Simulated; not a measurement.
## Geometry relaxation, with input and output: Mg2CuSb2 (part 1 of 3)

- system: Mg2CuSb2 (P-3m1, 5 atoms in the cell)
- method: DFT with PBE, PAW plane waves, no spin polarisation

The structure is a generated one, with these elements put on the sites of a known structure type; it need not be a known phase. Figures and captions count atoms from 1; the log counts them from 0 in places.

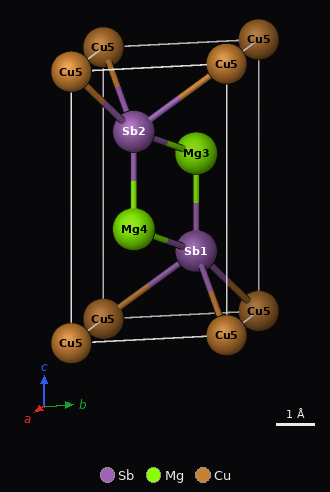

The starting structure (ball-and-stick view of the cell of the calculation, seen slightly off an axis; atoms are numbered from 1 in the order of the input). Near neighbours in the crystal (not all of them lie inside the picture): Sb has 3 Cu at 3.19 Å and 4 Mg at 2.66 to 2.70 Å; Mg has 4 Sb at 2.66 to 2.70 Å; Cu has 6 Sb at 3.19 Å.

Results in brief:

| quantity | value |
| --- | --- |
| outcome | converged |
| space group (tolerance 0.01 Å) | P-3m1 (164) |
| electrons treated | 69 |
| free energy | −23441.6900 eV |
| Fermi energy | 9.483 eV |
| pressure | 5.01 GPa |
| final volume | 110.93 Å³ |
| electronic character | metal |
| largest force (length of the vector) at the end | 0.004 eV/Å |
| final cell | a = 4.360 Å, b = 4.360 Å, c = 6.739 Å, α = 90.00°, β = 90.00°, γ = 120.00° |
| hardware | 2 threads of AMD EPYC (Zen 5), 16 GiB of memory available, shared host |
| wall time | 34 s (CPU time 67 s) |
| peak memory | 0.68 GiB |

Warnings of the run: the structure was made exactly symmetric. The cell was relaxed to the target pressure of the input; what is minimised is then the enthalpy E + pV.

Input file:
```yaml
crystal:
  lattice:
    - [4.413115, 0.0, 0.0]
    - [-2.206557, 3.821873, 0.0]
    - [0.0, 0.0, 7.397037]
  atoms:
    - { symbol: Sb, position: [0.3333, 0.6667, 0.26] }
    - { symbol: Sb, position: [0.6667, 0.3333, 0.74] }
    - { symbol: Mg, position: [0.3333, 0.6667, 0.62] }
    - { symbol: Mg, position: [0.6667, 0.3333, 0.38] }
    - { symbol: Cu, position: [0.0, 0.0, 0.0] }
  symmetry: { tolerance: 0.0003 }
kpoints:
  mp_grid: { grid: [8, 8, 5], shift: [0, 0, 0] }
magnetization:
  spin_polarized: false
scf:
  occupations: { method: fermi_dirac }
  lower_state_search: "off"
hamiltonian:
  pseudopotentials: { kind: paw }
  xc: pbe
basis:
  ecutwfc: 420
  fft_grid_basis: typed
relax:
  max_steps: 80
  cell: { p_target: 5.0 }
output:
  forces: true
  stress: true
  eigenvalues: true
  bader: true
  populations: true
  elf: true
  write_potential: true
  volumetric_format: npy
  dos:
    e_range: [-12, 8]
    de: 0.05
    projected: { site_lists: { Cu: [Cu], Mg: [Mg], Sb: [Sb] } }
  write_density: true
checkpoint:
  read: saved_state
```

Launch command:
```bash
dft run input.yaml --threads 2 --pin off --max-ram 2560MiB --backend cpu --events-out ev --progress --plain --runs-dir out
```

What the program printed:
```
Warning: the atoms were moved onto the symmetric positions of the space group found under crystal.symmetry.tolerance 3.0e-4 (fractional; no operation is sought that the atoms, as they stand in a round, miss by more than twice it, and no atom is moved by as much as it), and the run uses the moved positions. Before a round's move an operation carried an atom to 4.41e-4 Å from where it should land, the largest such distance. Atom 0 (counting from 0) moved farthest, by 2.55e-4 Å; the longest move in fractions of the cell, of whichever atom, is 0.15 of the tolerance, in 1 round. To run the atoms as typed, lower crystal.symmetry.tolerance until the operations that they miss are no longer found, or set crystal.symmetry.detect: false (a key that needs symmetry detection or time reversal refuses this as the deck is read). The positions used, in the order of the run's atom list: position: [0.3333333333333333, 0.6666666666666666, 0.26]; position: [0.6666666666666666, 0.3333333333333333, 0.74]; position: [0.3333333333333333, 0.6666666666666666, 0.62]; position: [0.6666666666666666, 0.3333333333333333, 0.38]; position: [0.0, 0.0, 0.0]; The lattice was moved too: crystal.lattice misses the space group found at crystal.symmetry.tolerance 3.0e-4 in a digit that the deck types, which is why this is a warning: making the lattice exact moves one of its numbers by a whole unit of that number's last typed decimal, or more. The operation that it misses by the most changes a squared length by the fraction 1.63e-6. The run uses the lattice that is a stretch of the typed one, with no rotation, onto the one that keeps every operation to a double's rounding (on a very oblique basis the stretch itself rounds by more); the deck's lattice vector that moved farthest moved by 1.93e-6 Å. To run the lattice as typed, set crystal.symmetry.tolerance under 2.61e-7, the least fraction by which an operation that the lattice misses changes a squared length (the same key also sets how far an atom may lie from its image, so lowering it can lose operations that the atoms keep only within it), or set crystal.symmetry.detect: false, as for the atoms. crystal.lattice made exact, in Å and degrees: [[4.413116905358984, -2.886751346305253e-7, 0.0], [-2.2065582026794917, 3.8218714942490135, 0.0], [0.0, 0.0, 7.397037]]. Pasted over the deck's crystal.lattice, beside positions in fractional coordinates, it runs the same cell (given as lengths and angles, that cell in the form's own orientation, a rigid turn of the misfit's size from the one run here, for which a checkpoint.post_process_only pass over this run's state can be refused: where this run relaxes nothing, give such a pass this deck's own crystal.lattice, as typed; behind a relaxation, as crystal.lattice, the state's own cell, identity.cell in its checkpoint.json), and a matrix so pasted ends this notice, except on a very skew basis of the lattice, where the rounding of the pasted numbers themselves can read as a misfit: the cell is then moved again, and that move is told again. The lattice as run is in this notice's lattice.as_run_ang field (Run.prep()["deck_notices"] in Python, the deck_notice line of an events file, deck_notices of dft run --dry-run=json, or deck_notices in record.json in the deck's checkpoint.write directory).
Warning: checkpoint.read: basis.xc_grid differs: saved 1, current 2 (points along each axis for each point of the dense box; where the key is left out runs that use forces, runs that use the stress, dielectric runs by a finite field, finite-displacement phonons, runs of phonons.displacement_patterns under a GGA or a meta-GGA, phonons by method: dfpt, dielectric runs by the response, runs on support functions, runs on PAW files under a meta-GGA or a hybrid on one, runs at kind: all_electron or under a hybrid on a GGA, runs under a text's formulas of a gradient, and runs on PAW files that evaluate rPW86 or Becke's exchange or LYP's correlation can take a finer level, which can go by the root key accuracy; a number is taken as typed: the saved number, typed, holds this deck to the state's level, where the deck is accepted there); the SCF iterates at this deck's level from the saved density; a trajectory continued from that state goes on on another energy surface; basis.xc_grid: 1, typed and accepted, keeps it on the saved one
Engine: dft, x86_64-unknown-linux-gnu
Pseudopotentials: kind: paw
Pseudopotential: Sb, paw, valence charge 15, recommended cutoff 420 eV (normal), Sb.paw
Pseudopotential: Mg, paw, valence charge 10, recommended cutoff 420 eV (normal), Mg.paw
Pseudopotential: Cu, paw, valence charge 19, recommended cutoff 420 eV (normal), Cu.paw
Functional definition: PBE
  parameter kappa = 0.804
  parameter beta = 0.06672455060314922
  exchange = pbe_x(kappa = kappa, mu = beta*pi^2/3)
  correlation = pbe_c(beta = beta)
Crystal: 5 atoms, lattice volume = 124.761 Å³
Basis set: ecut = 420 eV, 2467 PW (Γ), exchange–correlation on 60×60×100 points (8 copies of the dense FFT grid, shifted against one another)
Bands: 42, of which v1, the nominal top of the filled ones, is band 35 counted from 1 (34 counted from 0)
Symmetry: 12 space group operations
Space group: P-3m1 (ITA 164), of the structure as read, at distance tolerance 1.5e-3 Å
k-points: 40 of 320
Non-local potential: Sb, projectors of the file, l = 0: 2, l = 1: 2, l = 2: 2, l = 3: 2
Non-local potential: Mg, projectors of the file, l = 0: 3, l = 1: 2, l = 2: 1
Non-local potential: Cu, projectors of the file, l = 0: 3, l = 1: 2, l = 2: 3, l = 3: 1
PAW form: soft (Blöchl's): semilocal exchange-correlation on the pseudo side does not see the compensation charge
PAW one-centre angular grid: Sb, 590 points (default); XC on 64 Gauss nodes
PAW one-centre angular grid: Mg, 110 points (default); XC on 64 Gauss nodes
PAW one-centre angular grid: Cu, 590 points (default); XC on 64 Gauss nodes
Initial density: read from a saved state, or passed on in memory by an earlier SCF of this step, an earlier step, the calling program or the single point that the run made first
Initial wavefunctions: pseudopotential atomic-orbital guess
Functional: x = pbe(κ = 0.804, μ = 0.2195149727645171), c = pbe(β = 0.06672455060314922)
iter 1 solved again at ethr=3.46e-6 eV; its pass at ethr=3.10e-3 eV (dr2=2.38e-3 eV) is discarded
SCF iter   1: F=—  HF=-23440.659124 eV  |F-HF|=—  |Δ(HF+E_count)|=         —  Δρ=1.12e-3  dr2=2.18e-3  ethr=3.46e-6  ⟨swp⟩=3.0  Hψ=10501  notcnv=0
preconditioner: auto → LDOS  [metal: Δε(μ)=0.057 eV  Ē_g=7.044 eV  σ=0.100 eV  W_gap=0.14  n_scr=34 (ndim 8)  ℏωp=16.6 eV  f_vac=0.024  D(μ)=2.84/eV (n_scr^D=22)  β→1.0]
SCF iter   2: F=—  HF=-23440.658760 eV  |F-HF|=—  |Δ(HF+E_count)|=   3.64e-4  Δρ=3.63e-4  dr2=1.71e-4  ethr=3.16e-6  ⟨swp⟩=2.0  Hψ=2183  notcnv=0
SCF iter   3: F=—  HF=-23440.658850 eV  |F-HF|=—  |Δ(HF+E_count)|=   9.01e-5  Δρ=3.41e-4  dr2=1.02e-4  ethr=2.47e-7  ⟨swp⟩=2.0  Hψ=2467  notcnv=0
SCF iter   4: F=—  HF=-23440.658839 eV  |F-HF|=—  |Δ(HF+E_count)|=   1.08e-5  Δρ=6.76e-5  dr2=6.16e-6  ethr=1.48e-7  ⟨swp⟩=2.0  Hψ=2341  notcnv=0
SCF iter   5: F=—  HF=-23440.658825 eV  |F-HF|=—  |Δ(HF+E_count)|=   1.41e-5  Δρ=5.00e-5  dr2=3.18e-6  ethr=8.93e-9  ⟨swp⟩=2.1  Hψ=2899  notcnv=0
SCF iter   6: F=—  HF=-23440.658825 eV  |F-HF|=—  |Δ(HF+E_count)|=   2.40e-7  Δρ=3.11e-5  dr2=1.00e-6  ethr=4.61e-9  ⟨swp⟩=1.0  Hψ=1680  notcnv=0
SCF iter   7: F=-23440.658824 eV  HF=-23440.658824 eV  |F-HF|=4.60e-8  |Δ(HF+E_count)|=   1.11e-7  Δρ=7.41e-6  dr2=4.85e-8  ethr=1.45e-10  ⟨swp⟩=8.4  Hψ=11523  notcnv=0
SCF 1 converged in 7 iterations: F = -23440.658824 eV  dr2 = 4.85e-8
  greatest PAW one-centre occupation: 1.000 electrons in one spin orbital (limit 2), on the Cu atom at site 4 (counted from 0), in its partial waves of l = 0
relax step   1: F+E_penalty+E_count = -23440.65882435 eV  Δ(F+E_penalty+E_count) = +0.000e0 eV  max|allowed force component| = 2.533e0 eV/Å  Δτ_max = 0.0000 Å  P = +4.511 GPa  Ω = 124.761 Å³  (7 SCF iters, dr2 threshold 1.00e-7 eV, accepted)
Crystal: 5 atoms, lattice volume = 123.039 Å³
Basis set: ecut = 420 eV, 2419 PW (Γ), exchange–correlation on 60×60×100 points (8 copies of the dense FFT grid, shifted against one another)
Initial density: handed on by an earlier stage of this run
Initial wavefunctions: those handed on with the density
iter 1 solved again at ethr=1.34e-4 eV; its pass at ethr=3.10e-3 eV (dr2=9.28e-2 eV) is discarded
SCF iter   1: F=—  HF=-23441.445174 eV  |F-HF|=—  |Δ(HF+E_count)|=         —  Δρ=1.05e-2  dr2=9.11e-2  ethr=1.34e-4  ⟨swp⟩=1.7  Hψ=8497  notcnv=0
preconditioner: auto → LDOS  [metal: Δε(μ)=0.077 eV  Ē_g=7.034 eV  σ=0.100 eV  W_gap=0.19  n_scr=34 (ndim 8)  ℏωp=16.7 eV  f_vac=0.026  D(μ)=2.93/eV (n_scr^D=22)  β→1.0]
SCF iter   2: F=—  HF=-23441.434957 eV  |F-HF|=—  |Δ(HF+E_count)|=   1.02e-2  Δρ=4.41e-3  dr2=1.71e-2  ethr=1.32e-4  ⟨swp⟩=2.1  Hψ=3241  notcnv=0
SCF iter   3: F=—  HF=-23441.433131 eV  |F-HF|=—  |Δ(HF+E_count)|=   1.83e-3  Δρ=5.84e-3  dr2=2.84e-2  ethr=2.48e-5  ⟨swp⟩=2.0  Hψ=3256  notcnv=0
SCF iter   4: F=—  HF=-23441.431404 eV  |F-HF|=—  |Δ(HF+E_count)|=   1.73e-3  Δρ=4.54e-3  dr2=1.67e-2  ethr=2.48e-5  ⟨swp⟩=1.0  Hψ=1840  notcnv=0
SCF iter   5: F=—  HF=-23441.428796 eV  |F-HF|=—  |Δ(HF+E_count)|=   2.61e-3  Δρ=1.47e-3  dr2=1.90e-3  ethr=2.43e-5  ⟨swp⟩=2.0  Hψ=1878  notcnv=0  defer=1
SCF iter   6: F=—  HF=-23441.428544 eV  |F-HF|=—  |Δ(HF+E_count)|=   2.52e-4  Δρ=3.04e-4  dr2=8.75e-5  ethr=2.75e-6  ⟨swp⟩=2.0  Hψ=2030  notcnv=0  defer=1
SCF iter   7: F=—  HF=-23441.428513 eV  |F-HF|=—  |Δ(HF+E_count)|=   3.01e-5  Δρ=6.28e-5  dr2=3.88e-6  ethr=1.27e-7  ⟨swp⟩=2.0  Hψ=1935  notcnv=0  defer=1
SCF iter   8: F=—  HF=-23441.428514 eV  |F-HF|=—  |Δ(HF+E_count)|=   5.68e-7  Δρ=3.18e-5  dr2=8.74e-7  ethr=5.62e-9  ⟨swp⟩=2.0  Hψ=2369  notcnv=0  defer=1
SCF iter   9: F=-23441.428514 eV  HF=-23441.428514 eV  |F-HF|=1.10e-8  |Δ(HF+E_count)|=   1.97e-8  Δρ=4.07e-6  dr2=1.87e-8  ethr=7.25e-10  ⟨swp⟩=12.4  Hψ=12324  notcnv=0
SCF 2 converged in 9 iterations: F = -23441.428514 eV  dr2 = 1.87e-8
relax step   2: F+E_penalty+E_count = -23441.42851399 eV  Δ(F+E_penalty+E_count) = -7.697e-1 eV  max|allowed force component| = 1.323e0 eV/Å  Δτ_max = 0.1991 Å  P = +1.683 GPa  Ω = 123.039 Å³  energy of the carried Pulay correction = +3.097e-4 eV  (9 SCF iters, dr2 threshold 5.00e-7 eV, accepted)
Crystal: 5 atoms, lattice volume = 114.809 Å³
Basis set: ecut = 420 eV, 2273 PW (Γ), exchange–correlation on 60×60×100 points (8 copies of the dense FFT grid, shifted against one another)
iter 1 solved again at ethr=5.37e-4 eV; its pass at ethr=3.10e-3 eV (dr2=3.71e-1 eV) is discarded
SCF iter   1: F=—  HF=-23441.767183 eV  |F-HF|=—  |Δ(HF+E_count)|=         —  Δρ=1.90e-2  dr2=3.87e-1  ethr=5.37e-4  ⟨swp⟩=1.1  Hψ=8505  notcnv=0
preconditioner: auto → LDOS  [metal: Δε(μ)=0.044 eV  Ē_g=7.157 eV  σ=0.100 eV  W_gap=0.11  n_scr=34 (ndim 8)  ℏωp=17.3 eV  f_vac=0.022  D(μ)=2.72/eV (n_scr^D=22)  β→1.0]
SCF iter   2: F=—  HF=-23441.726915 eV  |F-HF|=—  |Δ(HF+E_count)|=   4.03e-2  Δρ=5.13e-3  dr2=3.34e-2  ethr=5.37e-4  ⟨swp⟩=2.2  Hψ=2904  notcnv=0
SCF iter   3: F=—  HF=-23441.727106 eV  |F-HF|=—  |Δ(HF+E_count)|=   1.92e-4  Δρ=8.89e-3  dr2=7.35e-2  ethr=4.85e-5  ⟨swp⟩=2.0  Hψ=3630  notcnv=0  defer=42
SCF iter   4: F=—  HF=-23441.716265 eV  |F-HF|=—  |Δ(HF+E_count)|=   1.08e-2  Δρ=9.39e-4  dr2=2.40e-3  ethr=4.85e-5  ⟨swp⟩=2.0  Hψ=2908  notcnv=0  defer=42
SCF iter   5: F=—  HF=-23441.716530 eV  |F-HF|=—  |Δ(HF+E_count)|=   2.65e-4  Δρ=1.76e-3  dr2=2.31e-3  ethr=3.48e-6  ⟨swp⟩=2.0  Hψ=2936  notcnv=0  defer=42
SCF iter   6: F=—  HF=-23441.716040 eV  |F-HF|=—  |Δ(HF+E_count)|=   4.89e-4  Δρ=1.04e-4  dr2=1.16e-5  ethr=3.35e-6  ⟨swp⟩=3.0  Hψ=3099  notcnv=0  defer=42
SCF iter   7: F=—  HF=-23441.716055 eV  |F-HF|=—  |Δ(HF+E_count)|=   1.49e-5  Δρ=7.24e-5  dr2=4.43e-6  ethr=1.69e-8  ⟨swp⟩=3.0  Hψ=3459  notcnv=0  defer=39
SCF iter   8: F=-23441.716055 eV  HF=-23441.716055 eV  |F-HF|=6.50e-8  |Δ(HF+E_count)|=   2.81e-7  Δρ=9.45e-6  dr2=7.14e-8  ethr=7.25e-10  ⟨swp⟩=12.8  Hψ=13664  notcnv=0
SCF 3 converged in 8 iterations: F = -23441.716055 eV  dr2 = 7.14e-8
relax step   3: F+E_penalty+E_count = -23441.71605500 eV  Δ(F+E_penalty+E_count) = -2.875e-1 eV  max|allowed force component| = 5.766e-1 eV/Å  Δτ_max = 0.1967 Å  P = +3.215 GPa  Ω = 114.809 Å³  energy of the carried Pulay correction = +1.851e-3 eV  (8 SCF iters, dr2 threshold 5.00e-7 eV, accepted)
Crystal: 5 atoms, lattice volume = 108.154 Å³
Basis set: ecut = 420 eV, 2129 PW (Γ), exchange–correlation on 60×60×100 points (8 copies of the dense FFT grid, shifted against one another)
iter 1 solved again at ethr=3.95e-4 eV; its pass at ethr=3.10e-3 eV (dr2=2.72e-1 eV) is discarded
SCF iter   1: F=—  HF=-23441.615189 eV  |F-HF|=—  |Δ(HF+E_count)|=         —  Δρ=1.59e-2  dr2=2.82e-1  ethr=3.95e-4  ⟨swp⟩=1.6  Hψ=8567  notcnv=0
preconditioner: auto → LDOS  [metal: Δε(μ)=0.030 eV  Ē_g=7.464 eV  σ=0.100 eV  W_gap=0.08  n_scr=34 (ndim 8)  ℏωp=17.9 eV  f_vac=0.021  D(μ)=2.57/eV (n_scr^D=22)  β→1.0]
SCF iter   2: F=—  HF=-23441.583261 eV  |F-HF|=—  |Δ(HF+E_count)|=   3.19e-2  Δρ=4.88e-3  dr2=2.21e-2  ethr=3.95e-4  ⟨swp⟩=2.5  Hψ=3013  notcnv=0
SCF iter   3: F=—  HF=-23441.582213 eV  |F-HF|=—  |Δ(HF+E_count)|=   1.05e-3  Δρ=7.11e-3  dr2=4.16e-2  ethr=3.21e-5  ⟨swp⟩=2.0  Hψ=3631  notcnv=0  defer=31
SCF iter   4: F=—  HF=-23441.575741 eV  |F-HF|=—  |Δ(HF+E_count)|=   6.47e-3  Δρ=8.32e-4  dr2=1.59e-3  ethr=3.21e-5  ⟨swp⟩=2.0  Hψ=2721  notcnv=0  defer=31
SCF iter   5: F=—  HF=-23441.575720 eV  |F-HF|=—  |Δ(HF+E_count)|=   2.08e-5  Δρ=1.17e-3  dr2=9.84e-4  ethr=2.31e-6  ⟨swp⟩=2.0  Hψ=2903  notcnv=0  defer=31
SCF iter   6: F=—  HF=-23441.575501 eV  |F-HF|=—  |Δ(HF+E_count)|=   2.19e-4  Δρ=7.14e-5  dr2=3.64e-6  ethr=1.43e-6  ⟨swp⟩=2.1  Hψ=2532  notcnv=0  defer=32
SCF iter   7: F=—  HF=-23441.575516 eV  |F-HF|=—  |Δ(HF+E_count)|=   1.56e-5  Δρ=5.05e-5  dr2=1.74e-6  ethr=7.25e-10  ⟨swp⟩=15.0  Hψ=17221  notcnv=0
SCF iter   8: F=-23441.575516 eV  HF=-23441.575517 eV  |F-HF|=8.33e-8  |Δ(HF+E_count)|=   4.27e-8  Δρ=8.38e-6  dr2=6.32e-8  ethr=7.25e-10  ⟨swp⟩=8.6  Hψ=12107  notcnv=0
SCF 4 converged in 8 iterations: F = -23441.575516 eV  dr2 = 6.32e-8
relax step   4: F+E_penalty+E_count = -23441.57551642 eV  Δ(F+E_penalty+E_count) = +1.405e-1 eV  max|allowed force component| = 3.247e-1 eV/Å  Δτ_max = 0.1491 Å  P = +6.659 GPa  Ω = 108.154 Å³  energy of the carried Pulay correction = +3.178e-3 eV  (8 SCF iters, dr2 threshold 5.00e-7 eV, accepted)
Crystal: 5 atoms, lattice volume = 111.010 Å³
Basis set: ecut = 420 eV, 2189 PW (Γ), exchange–correlation on 60×60×100 points (8 copies of the dense FFT grid, shifted against one another)
iter 1 solved again at ethr=8.66e-5 eV; its pass at ethr=3.10e-3 eV (dr2=5.97e-2 eV) is discarded
SCF iter   1: F=—  HF=-23441.703038 eV  |F-HF|=—  |Δ(HF+E_count)|=         —  Δρ=6.79e-3  dr2=6.18e-2  ethr=8.66e-5  ⟨swp⟩=1.1  Hψ=8114  notcnv=0
preconditioner: auto → LDOS  [metal: Δε(μ)=0.004 eV  Ē_g=7.547 eV  σ=0.100 eV  W_gap=0.01  n_scr=34 (ndim 8)  ℏωp=17.6 eV  f_vac=0.021  D(μ)=2.70/eV (n_scr^D=22)  β→1.0]
SCF iter   2: F=—  HF=-23441.694565 eV  |F-HF|=—  |Δ(HF+E_count)|=   8.47e-3  Δρ=2.10e-3  dr2=4.35e-3  ethr=8.66e-5  ⟨swp⟩=2.2  Hψ=2881  notcnv=0
SCF iter   3: F=—  HF=-23441.694661 eV  |F-HF|=—  |Δ(HF+E_count)|=   9.64e-5  Δρ=3.02e-3  dr2=7.75e-3  ethr=6.30e-6  ⟨swp⟩=2.1  Hψ=3082  notcnv=0
SCF iter   4: F=—  HF=-23441.693397 eV  |F-HF|=—  |Δ(HF+E_count)|=   1.26e-3  Δρ=3.34e-4  dr2=3.19e-4  ethr=6.30e-6  ⟨swp⟩=2.0  Hψ=2830  notcnv=0
SCF iter   5: F=—  HF=-23441.693411 eV  |F-HF|=—  |Δ(HF+E_count)|=   1.44e-5  Δρ=4.74e-4  dr2=1.62e-4  ethr=4.62e-7  ⟨swp⟩=2.0  Hψ=2981  notcnv=0
SCF iter   6: F=—  HF=-23441.693376 eV  |F-HF|=—  |Δ(HF+E_count)|=   3.55e-5  Δρ=3.95e-5  dr2=1.30e-6  ethr=2.35e-7  ⟨swp⟩=2.2  Hψ=2831  notcnv=0
SCF iter   7: F=-23441.693376 eV  HF=-23441.693376 eV  |F-HF|=3.09e-7  |Δ(HF+E_count)|=   3.90e-7  Δρ=2.40e-5  dr2=4.38e-7  ethr=7.25e-10  ⟨swp⟩=13.3  Hψ=14649  notcnv=0
SCF 5 converged in 7 iterations: F = -23441.693376 eV  dr2 = 4.38e-7
  Residual-converged pass: ⟨swp⟩=1.0  Hψ=1840  notcnv=0  max |occ|·‖R‖ = 7.1e-9 eV (tolerance 1.0e-8 eV)  dr2=4.38e-7  dr2_onsite=9.40e-8  max |Δocc| = 5.4e-11
relax step   5: F+E_penalty+E_count = -23441.69337593 eV  Δ(F+E_penalty+E_count) = -1.179e-1 eV  max|allowed force component| = 3.791e-2 eV/Å  Δτ_max = 0.0581 Å  P = +4.916 GPa  Ω = 111.010 Å³  energy of the carried Pulay correction = +2.600e-3 eV  (7 SCF iters, dr2 threshold 5.00e-7 eV, accepted)
Crystal: 5 atoms, lattice volume = 110.879 Å³
iter 1 solved again at ethr=4.72e-7 eV; its pass at ethr=3.10e-3 eV (dr2=3.26e-4 eV) is discarded
```
